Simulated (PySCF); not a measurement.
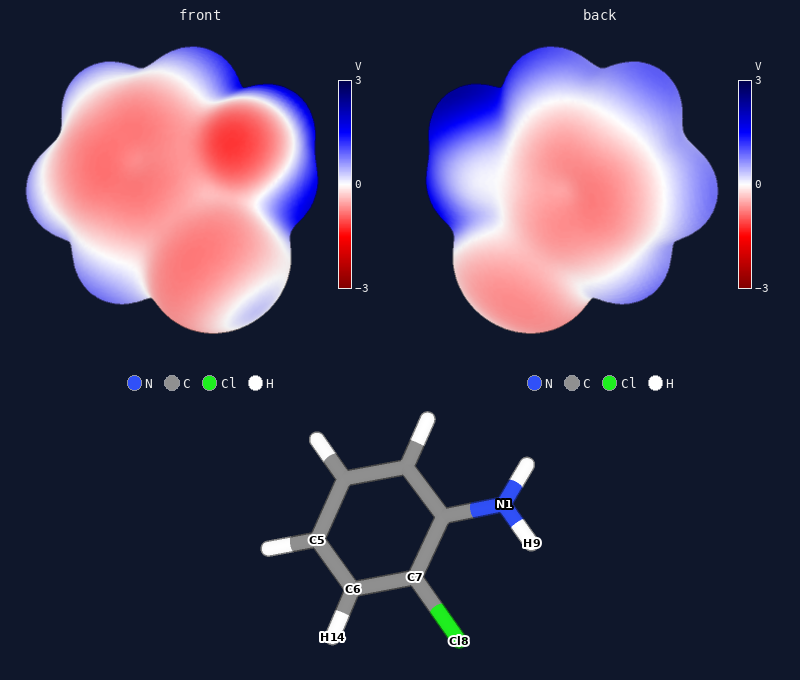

*C₆H₆ClN (SMILES Nc1ccccc1Cl). The molecular electrostatic potential painted on the density surface at 0.002 e/bohr³, seen from the front and from behind; the colour scale runs from red (negative) to blue (positive). The bare structure is drawn below in the same view.*

Geometry: GFN2-xTB.

Method: CAM-B3LYP/pcSseg-1, SCF density, in a chloroform solvent model, non-relativistic (PySCF).

```csv
atom,x (Å),y (Å),z (Å)
N,2.1868,0.5638,0.2706
C,0.8630,0.2533,0.0955
C,-0.1225,1.2432,0.1046
C,-1.4601,0.9195,-0.0016
C,-1.8552,-0.4023,-0.1224
C,-0.8979,-1.4028,-0.1377
C,0.4384,-1.0743,-0.0310
Cl,1.6320,-2.3415,-0.0649
H,2.8492,-0.1544,0.0240
H,2.4668,1.5097,0.0752
H,0.1838,2.2748,0.1993
H,-2.1996,1.7059,0.0081
H,-2.8997,-0.6571,-0.2070
H,-1.1856,-2.4382,-0.2350
```

Q: Which sites attract a positive test charge, and which a negative one?

A: A positive charge is drawn to the negative regions and a negative charge to the positive ones. The most negative region (about −1.1 V) lies over N1, the most positive (about +2.2 V) over H10. Cl8 shows a σ-hole: about +0.3 V at the tip opposite its bond, against about −0.3 V on its flanks. N1 is a likely acceptor of a hydrogen bond.

Q: What dipole moment does the calculation give?

A: Its dipole moment is 2.31 D.

Timing: the CAM-B3LYP/pcSseg-1 NMR shielding run behind this (14 atoms in its input) needed 19 s of wall time on one thread of AMD EPYC 9R45, with a peak memory of 0.92 GiB. The host was shared with other jobs, which can slow a run.
